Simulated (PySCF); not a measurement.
# C₅H₆F₂: core binding energies at several levels of theory, part 4 of 4

PySCF 2.14.0. Atoms count from 0. Earlier steps stand in the parts before.

## Step 10: X-ray photoelectron lines: SCAN, non-relativistic

What the job is given:

```
{"job": {"kind": "xps", "x2c": false}, "charge": 0, "multiplicity": 1}
C      2.702834     0.436799     0.369319
C      1.344451     0.014969     0.081960
C      0.214219    -0.340827    -0.165159
C     -1.173749    -0.733479    -0.447243
C     -2.196974     0.266266     0.031960
F     -1.325687    -0.914716    -1.787745
F     -1.427013    -1.940183     0.129980
H      3.180109     0.854511    -0.530504
H      3.313181    -0.412207     0.713987
H      2.719787     1.209615     1.153075
H     -2.114104     0.397134     1.118497
H     -3.197643    -0.113437    -0.217597
H     -2.036982     1.232356    -0.464023
```

Level: delta-SCF UKS SCAN, pcX-2 on the ionised atom, pcseg-1 elsewhere, non-relativistic.

Standard output:

```text
ground state, core basis on atom 0 (C), 159 functions
  cycle   1  E = -393.45769536  |g| = 7.36e-01
  cycle   2  E = -393.34624005  |g| = 1.10e+00
  cycle   3  E = -393.55612767  |g| = 2.02e-01
  cycle   4  E = -393.56367316  |g| = 9.76e-02
  cycle   5  E = -393.56583341  |g| = 3.76e-02
  cycle   6  E = -393.56617420  |g| = 5.18e-03
  cycle   7  E = -393.56618053  |g| = 1.70e-03
  cycle   8  E = -393.56618053  |g| = 4.40e-04
  E(ground) = -393.56925267 Eh
hole in C 1s of atom 0
  cycle   1  E = -382.28869747  |g| = 1.50e+00
  cycle   2  E = -381.53171470  |g| = 1.83e+00
  cycle   3  E = -382.57631270  |g| = 7.13e-01
  cycle   4  E = -382.70354807  |g| = 5.09e-01
  cycle   5  E = -382.83802833  |g| = 7.00e-02
  cycle   6  E = -382.83951790  |g| = 3.51e-02
  cycle   7  E = -382.83991658  |g| = 1.12e-02
  cycle   8  E = -382.83997331  |g| = 5.54e-03
  cycle   9  E = -382.84000146  |g| = 2.29e-03
  cycle  10  E = -382.84001719  |g| = 1.69e-03
  cycle  11  E = -382.84002619  |g| = 1.05e-03
  cycle  12  E = -382.84003153  |g| = 5.84e-04
  cycle  13  E = -382.84003416  |g| = 2.93e-04
  E(ion) = -382.84289777 Eh   <S^2> = 0.7711   hole on atom = 1.000   binding energy = 291.879 eV
ground state, core basis on atom 1 (C), 159 functions
  cycle   1  E = -393.57189677  |g| = 4.41e-02
  cycle   2  E = -393.57145661  |g| = 4.86e-02
  cycle   3  E = -393.57168311  |g| = 3.74e-02
  cycle   4  E = -393.57201718  |g| = 9.41e-03
  cycle   5  E = -393.57204233  |g| = 4.72e-04
  cycle   6  E = -393.57204311  |g| = 1.86e-04
  E(ground) = -393.57603205 Eh
hole in C 1s of atom 1
  cycle   1  E = -382.30944761  |g| = 1.51e+00
  cycle   2  E = -381.11428640  |g| = 2.06e+00
  cycle   3  E = -382.62880025  |g| = 7.39e-01
  cycle   4  E = -382.79277425  |g| = 4.11e-01
  cycle   5  E = -382.87024989  |g| = 1.61e-01
  cycle   6  E = -382.88198934  |g| = 5.15e-02
  cycle   7  E = -382.88308237  |g| = 1.79e-02
  cycle   8  E = -382.88345698  |g| = 1.06e-02
  cycle   9  E = -382.88371431  |g| = 6.91e-03
  cycle  10  E = -382.88388984  |g| = 3.32e-03
  cycle  11  E = -382.88391012  |g| = 2.14e-03
  cycle  12  E = -382.88391562  |g| = 1.04e-03
  cycle  13  E = -382.88391442  |g| = 6.58e-04
  cycle  14  E = -382.88391580  |g| = 1.74e-04
  E(ion) = -382.88731047 Eh   <S^2> = 0.8592   hole on atom = 1.000   binding energy = 290.855 eV
ground state, core basis on atom 2 (C), 159 functions
  cycle   1  E = -393.57240304  |g| = 4.95e-02
  cycle   2  E = -393.57087761  |g| = 8.35e-02
  cycle   3  E = -393.57242393  |g| = 2.98e-02
  cycle   4  E = -393.57264228  |g| = 7.65e-03
  cycle   5  E = -393.57265585  |g| = 1.39e-03
  cycle   6  E = -393.57265651  |g| = 2.75e-04
  E(ground) = -393.57694130 Eh
hole in C 1s of atom 2
  cycle   1  E = -382.32764967  |g| = 1.51e+00
  cycle   2  E = -381.10679586  |g| = 2.10e+00
  cycle   3  E = -382.66526752  |g| = 7.19e-01
  cycle   4  E = -382.82714666  |g| = 3.87e-01
  cycle   5  E = -382.89336723  |g| = 1.16e-01
  cycle   6  E = -382.90064407  |g| = 3.83e-02
  cycle   7  E = -382.90138138  |g| = 1.61e-02
  cycle   8  E = -382.90165367  |g| = 1.02e-02
  cycle   9  E = -382.90182385  |g| = 6.12e-03
  cycle  10  E = -382.90193548  |g| = 3.10e-03
  cycle  11  E = -382.90194466  |g| = 1.24e-03
  cycle  12  E = -382.90194653  |g| = 5.19e-04
  cycle  13  E = -382.90194727  |g| = 1.94e-04
  E(ion) = -382.90553708 Eh   <S^2> = 0.8350   hole on atom = 1.000   binding energy = 290.384 eV
ground state, core basis on atom 3 (C), 159 functions
  cycle   1  E = -393.57689647  |g| = 4.89e-02
  cycle   2  E = -393.57562621  |g| = 7.76e-02
  cycle   3  E = -393.57685840  |g| = 3.16e-02
  cycle   4  E = -393.57709982  |g| = 1.02e-02
  cycle   5  E = -393.57712014  |g| = 1.16e-03
  cycle   6  E = -393.57711927  |g| = 2.76e-04
  E(ground) = -393.57923527 Eh
hole in C 1s of atom 3
  cycle   1  E = -382.15134411  |g| = 1.50e+00
  cycle   2  E = -377.28780709  |g| = 3.38e+00
  cycle   3  E = -382.32952911  |g| = 8.72e-01
  cycle   4  E = -382.52711180  |g| = 6.46e-01
  cycle   5  E = -382.67626497  |g| = 2.18e-01
  cycle   6  E = -382.68912117  |g| = 1.54e-01
  cycle   7  E = -382.70032394  |g| = 2.20e-02
  cycle   8  E = -382.70055681  |g| = 6.52e-03
  cycle   9  E = -382.70058913  |g| = 2.77e-03
  cycle  10  E = -382.70060100  |g| = 1.85e-03
  cycle  11  E = -382.70060712  |g| = 1.18e-03
  cycle  12  E = -382.70061282  |g| = 8.34e-04
  cycle  13  E = -382.70061532  |g| = 7.63e-04
  cycle  14  E = -382.70061669  |g| = 4.09e-04
  E(ion) = -382.70469936 Eh   <S^2> = 0.7748   hole on atom = 1.000   binding energy = 295.911 eV
ground state, core basis on atom 4 (C), 159 functions
  cycle   1  E = -393.56631687  |g| = 4.23e-02
  cycle   2  E = -393.56614496  |g| = 3.25e-02
  cycle   3  E = -393.56606264  |g| = 3.65e-02
  cycle   4  E = -393.56638839  |g| = 9.63e-03
  cycle   5  E = -393.56641339  |g| = 9.62e-04
  cycle   6  E = -393.56641215  |g| = 3.86e-04
  E(ground) = -393.56995963 Eh
hole in C 1s of atom 4
  cycle   1  E = -382.31317644  |g| = 1.50e+00
  cycle   2  E = -381.67858553  |g| = 1.79e+00
  cycle   3  E = -382.76565416  |g| = 4.82e-01
  cycle   4  E = -382.75032870  |g| = 4.80e-01
  cycle   5  E = -382.86158094  |g| = 1.03e-01
  cycle   6  E = -382.86585594  |g| = 4.37e-02
  cycle   7  E = -382.86655685  |g| = 8.79e-03
  cycle   8  E = -382.86659003  |g| = 4.76e-03
  cycle   9  E = -382.86660355  |g| = 1.36e-03
  cycle  10  E = -382.86660647  |g| = 7.62e-04
  cycle  11  E = -382.86660641  |g| = 2.30e-04
  E(ion) = -382.87038357 Eh   <S^2> = 0.7676   hole on atom = 1.000   binding energy = 291.150 eV
ground state, core basis on atom 5 (F), 159 functions
  cycle   1  E = -393.60703218  |g| = 6.12e-02
  cycle   2  E = -393.60672258  |g| = 5.03e-02
  cycle   3  E = -393.60678348  |g| = 4.25e-02
  cycle   4  E = -393.60709199  |g| = 1.93e-02
  cycle   5  E = -393.60717776  |g| = 2.24e-03
  cycle   6  E = -393.60717830  |g| = 5.83e-04
  cycle   7  E = -393.60717942  |g| = 1.32e-04
  E(ground) = -393.61252974 Eh
hole in F 1s of atom 5
  cycle   1  E = -367.27388969  |g| = 2.58e+00
  cycle   2  E = -366.69022121  |g| = 2.37e+00
  cycle   3  E = -367.79137936  |g| = 8.66e-01
  cycle   4  E = -367.91528947  |g| = 6.88e-01
  cycle   5  E = -368.14819890  |g| = 1.92e-01
  cycle   6  E = -368.16617268  |g| = 6.71e-02
  cycle   7  E = -368.16781725  |g| = 2.52e-02
  cycle   8  E = -368.16804477  |g| = 5.32e-03
  cycle   9  E = -368.16805624  |g| = 1.80e-03
  cycle  10  E = -368.16805797  |g| = 7.19e-04
  cycle  11  E = -368.16805862  |g| = 3.68e-04
  E(ion) = -368.17934003 Eh   <S^2> = 0.7574   hole on atom = 1.000   binding energy = 692.072 eV
```

It took 40 s on 1 thread of Arm Neoverse V2, shared host; peak memory 0.64 GiB.

The holes in one table. −ε is the ground-state orbital energy:

| hole | stands for | environment | ΔSCF (eV) | −ε (eV) | ⟨S²⟩ |
| --- | --- | --- | --- | --- | --- |
| C1s on C0 | C0 | propargylic methyl carbon | 291.88 | 274.6 | 0.771 |
| C1s on C1 | C1 | alkyne carbon | 290.85 (doubtful) | 274.1 | 0.859 |
| C1s on C2 | C2 | alkyne carbon | 290.38 | 273.7 | 0.835 |
| C1s on C3 | C3 | propargylic fully substituted sp3 carbon bonded to 2 F | 295.91 | 278.6 | 0.775 |
| C1s on C4 | C4 | methyl carbon | 291.15 | 273.9 | 0.768 |
| F1s on F5 | F5, F6 | fluorine of a CF2 group | 692.07 | 666.2 | 0.757 |

Each hole run stands for the others of its class of like atoms.

Doubtful: the ion did not converge, its hole moved, or its ⟨S²⟩ is well above 0.75. Rows just under that mark are hardly safer.

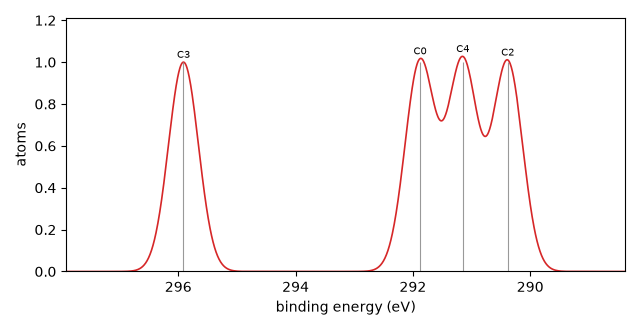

The C1s photoelectron lines, weighted by the number of atoms. Only 4 of the 5 C atoms are covered by sound results. Lines are broadened to a width of 0.60 eV (Gaussian).

## Step 11: Outcome

This closing draws on all 4 parts.

```
                                                                      quantity                                                     value
                                                                   point group                                                        C1
                                          rotational constants (main isotopes)                                      5.08, 1.36, 1.35 GHz
                  C1s binding energies, SCAN/pcX-2 (standing for 4 of 5 atoms)             C3 296.01, C0 291.98, C4 291.25, C2 290.49 eV
                                              F1s binding energies, SCAN/pcX-2                                              F5 692.71 eV
                                             C1s binding energies, B3LYP/pcX-2  C3 296.10, C0 292.06, C4 291.38, C1 291.15, C2 290.67 eV
                                             F1s binding energies, B3LYP/pcX-2                                              F5 692.41 eV
                                              C1s binding energies, PBE0/pcX-2  C3 295.59, C0 291.50, C4 290.81, C1 290.63, C2 290.14 eV
                                              F1s binding energies, PBE0/pcX-2                                              F5 691.84 eV
                                               C1s binding energies, PBE/pcX-2  C3 294.86, C0 291.06, C4 290.34, C1 290.11, C2 289.65 eV
                                               F1s binding energies, PBE/pcX-2                                              F5 691.48 eV
                    C1s binding energies, HF/pcX-2 (standing for 3 of 5 atoms)                        C3 296.54, C0 291.96, C4 291.35 eV
                                                F1s binding energies, HF/pcX-2                                              F5 692.08 eV
                  C1s binding energies, SCAN/pcX-1 (standing for 4 of 5 atoms)             C3 296.02, C0 292.01, C4 291.26, C2 290.56 eV
                                              F1s binding energies, SCAN/pcX-1                                              F5 692.86 eV
                                          C1s binding energies, SCAN/def2-TZVP  C3 296.31, C0 292.37, C4 291.65, C1 291.39, C2 290.93 eV
                                          F1s binding energies, SCAN/def2-TZVP                                              F5 693.43 eV
C1s binding energies, SCAN/pcX-2, non-relativistic (standing for 4 of 5 atoms)             C3 295.91, C0 291.88, C4 291.15, C2 290.38 eV
                            F1s binding energies, SCAN/pcX-2, non-relativistic                                              F5 692.07 eV
```

What this shows: Single values in the summary come from the first sound run of each kind (SCAN/pcX-2), which need not be the best level. The start of the PBE0/def2-SVP relaxation was shaken at random by about 0.01 Å, so part of the energy gained, and of the first lengths quoted, undoes that. Over 7 steps the energy fell by 0.177 eV; of the close pairs, C2–C3 changed most, 1.403 to 1.470 Å. At SCAN/pcX-2: C3 (propargylic fully substituted sp3 carbon bonded to 2 F) binds its C1s electron 5.52 eV more tightly than C2 (alkyne carbon). Only 4 of the 5 C atoms are covered by sound results. At B3LYP/pcX-2: C3 (propargylic fully substituted sp3 carbon bonded to 2 F) binds its C1s electron 5.42 eV more tightly than C2 (alkyne carbon). At PBE0/pcX-2: The C1s levels kept as sound span 5.45 eV, from C2 (alkyne carbon) up to C3 (propargylic fully substituted sp3 carbon bonded to 2 F). At PBE/pcX-2: C3 (propargylic fully substituted sp3 carbon bonded to 2 F) binds its C1s electron 5.21 eV more tightly than C2 (alkyne carbon). At SCAN/pcX-1: The C1s levels kept as sound span 5.46 eV, from C2 (alkyne carbon) up to C3 (propargylic fully substituted sp3 carbon bonded to 2 F). At SCAN/pcX-2, non-relativistic: The C1s levels kept as sound span 5.53 eV, from C2 (alkyne carbon) up to C3 (propargylic fully substituted sp3 carbon bonded to 2 F).
